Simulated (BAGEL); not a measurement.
# HF/aug-cc-pVDZ (density fitting with qzvpp-jkfit) run of Be2Se2 ((BeSe)2 ring)

Aim: the vertical electron affinity of Be2Se2 ((BeSe)2 ring) at HF/aug-cc-pVDZ (density fitting with qzvpp-jkfit), from 2 runs. 

The calculation is run with BAGEL 1.2.2.

4 further runs of the same task are left out: 4 set aside as unsound or not needed. Runs told in other sessions of the task aren't counted.

**1. The molecule**

Be2Se2: 4 atoms, total charge 0, spin state singlet. The shape comes from GFN2-xTB, which is rough for such elements, and wasn't checked as a minimum.

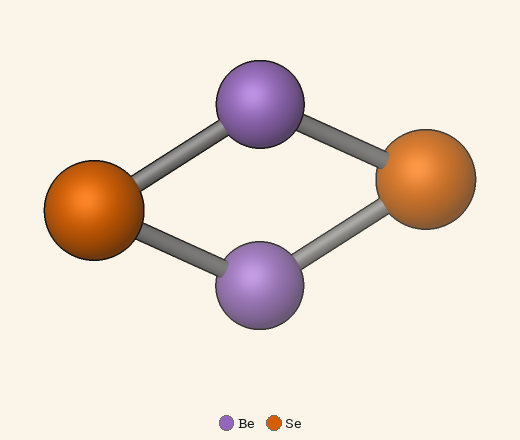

The structure, seen from a chosen angle (beryllium purple, selenium orange).

**2. A single-point energy at HF/aug-cc-pVDZ (density fitting with qzvpp-jkfit)**

The input, calc.json:

```json
{ "bagel": [

{
  "title": "molecule",
  "basis": "aug-cc-pvdz.json",
  "df_basis": "qzvpp-jkfit",
  "angstrom": "true",
  "geometry": [
    { "atom": "Be", "xyz": [      -0.642760,      -0.411350,       0.658320 ] },
    { "atom": "Se", "xyz": [       0.892840,       0.800440,       1.366570 ] },
    { "atom": "Be", "xyz": [       0.642200,       0.411540,      -0.658120 ] },
    { "atom": "Se", "xyz": [      -0.892280,      -0.800640,      -1.366780 ] }
  ]
},

{
  "title": "hf"
},

{
  "title": "print",
  "file": "orbitals.molden",
  "orbitals": "true"
}

]}
```

The basis set aug-cc-pVDZ is read from a file made from the Basis Set Exchange's data (not shown).

On the command line:

```bash
$ BAGEL_NUM_THREADS=1 BAGEL calc.json > calc.out
```

Standard output:

```text
* using 1 threads per process

  ===============================================================
  ===============================================================

  *** Geometry ***

  { "atom" : "Be", "xyz" : [     -1.214640,     -0.777339,      1.244045 ] },
  { "atom" : "Se", "xyz" : [      1.687223,      1.512612,      2.582443 ] },
  { "atom" : "Be", "xyz" : [      1.213582,      0.777698,     -1.243667 ] },
  { "atom" : "Se", "xyz" : [     -1.686165,     -1.512990,     -2.582840 ] },

  Number of auxiliary basis functions:      634

  Since a DF basis is specified, we compute 2- and 3-index integrals:
    o Being stored without compression. Storage requirement is 0.071 GB

  Number of basis functions:      118
  Number of electrons      :       76

    * METHOD: MOLECULE                             0.54

  *** RHF ***

  === Nuclear Repulsion ===
   310.9307982992

      * DIIS with orbital gradients will be used.

  === RHF iteration (aug-cc-pvdz.json) ===
      0      -4828.93268570          0.00950613           0.28
      1      -4829.02174854          0.00537147           0.29
      2      -4829.04183512          0.00127523           0.27
      3      -4829.04406468          0.00018331           0.27
      4      -4829.04411454          0.00005763           0.28
      5      -4829.04411967          0.00001440           0.27
      6      -4829.04412007          0.00000406           0.28
      7      -4829.04412010          0.00000075           0.28
      8      -4829.04412010          0.00000014           0.27
      9      -4829.04412010          0.00000005           0.28
     10      -4829.04412010          0.00000002           0.28
     11      -4829.04412010          0.00000000           0.28
    * SCF iteration converged.

    * Permanent dipole moment:
           (    0.001153,    -0.000047,    -0.000529) a.u.

    * METHOD: HF                                   3.75

    * METHOD: PRINT                                0.02

  ===============================================================
```

Wall time 4.5 s (1 thread of Arm Neoverse V2, shared host); peak memory 0.23 GiB.

**3. The doublet anion, same level**

The input, hf.json:

```json
{ "bagel": [

{
  "title": "molecule",
  "basis": "aug-cc-pvdz.json",
  "df_basis": "qzvpp-jkfit",
  "angstrom": true,
  "geometry": [
    { "atom": "Be", "xyz": [      -0.642760,      -0.411350,       0.658320 ] },
    { "atom": "Se", "xyz": [       0.892840,       0.800440,       1.366570 ] },
    { "atom": "Be", "xyz": [       0.642200,       0.411540,      -0.658120 ] },
    { "atom": "Se", "xyz": [      -0.892280,      -0.800640,      -1.366780 ] }
  ]
},

{ "title": "uhf", "charge": -1, "nopen": 1 },

{ "title": "print", "file": "orbitals.molden", "orbitals": true }

]}
```

The basis set aug-cc-pVDZ is read from a file made from the Basis Set Exchange's data (not shown).

On the command line:

```bash
$ BAGEL_NUM_THREADS=1 BAGEL hf.json > hf.out
```

Standard output:

```text
* using 1 threads per process

  ===============================================================
  ===============================================================

  *** Geometry ***

  { "atom" : "Be", "xyz" : [     -1.214640,     -0.777339,      1.244045 ] },
  { "atom" : "Se", "xyz" : [      1.687223,      1.512612,      2.582443 ] },
  { "atom" : "Be", "xyz" : [      1.213582,      0.777698,     -1.243667 ] },
  { "atom" : "Se", "xyz" : [     -1.686165,     -1.512990,     -2.582840 ] },

  Number of auxiliary basis functions:      634

  Since a DF basis is specified, we compute 2- and 3-index integrals:
    o Being stored without compression. Storage requirement is 0.071 GB

  Number of basis functions:      118
  Number of electrons      :       76

    * METHOD: MOLECULE                             0.54

  *** Open-shell HF ***

  === Nuclear Repulsion ===
   310.9307982992

      * DIIS with orbital gradients will be used.

  === UHF iteration (aug-cc-pvdz.json) ===
      0      -4828.95210949          0.01373565           0.57
      1      -4829.05221488          0.00799517           0.57
      2      -4829.07032157          0.00370844           0.59
      3      -4829.07482764          0.00106150           0.56
      4      -4829.07625651          0.00033509           0.56
      5      -4829.07662271          0.00013779           0.56
      6      -4829.07683503          0.00006241           0.58
      7      -4829.07687585          0.00003903           0.56
      8      -4829.07689225          0.00000686           0.56
      9      -4829.07689230          0.00000346           0.56
     10      -4829.07689235          0.00000085           0.57
     11      -4829.07689236          0.00000029           0.57
     12      -4829.07689236          0.00000015           0.52
     13      -4829.07689236          0.00000007           0.55
     14      -4829.07689236          0.00000007           0.57
     15      -4829.07689236          0.00000005           0.56
     16      -4829.07689236          0.00000004           0.57
     17      -4829.07689236          0.00000003           0.57
     18      -4829.07689236          0.00000002           0.59
     19      -4829.07689236          0.00000001           0.57
     20      -4829.07689236          0.00000001           0.56
    * SCF iteration converged.

    * S^2 (UHF) is 0.8242

    * Permanent dipole moment:
           (   -0.004294,    -0.002678,     0.004501) a.u.

    * METHOD: UHF                                 12.28

    * METHOD: PRINT                                0.02

  ===============================================================
```

Run time: 13 s. Hardware: 1 thread of Arm Neoverse V2, shared host; peak memory 0.23 GiB.

**4. Results**

At HF/aug-cc-pVDZ (density fitting with qzvpp-jkfit):

```
                                         quantity           value
                     singlet Be2Se2: total energy  -4829.04412 Eh
                    singlet Be2Se2: dipole moment          0.00 D
                      singlet Be2Se2: HOMO energy        -8.83 eV
                      singlet Be2Se2: LUMO energy        -0.44 eV
                    singlet Be2Se2: HOMO–LUMO gap         8.39 eV
                      doublet anion: total energy  -4829.07689 Eh
                              doublet anion: ⟨S²⟩           0.824
vertical electron affinity (to the doublet anion)        0.892 eV
```

At fixed nuclei the extra electron is bound by 0.89 eV (20.6 kcal/mol).
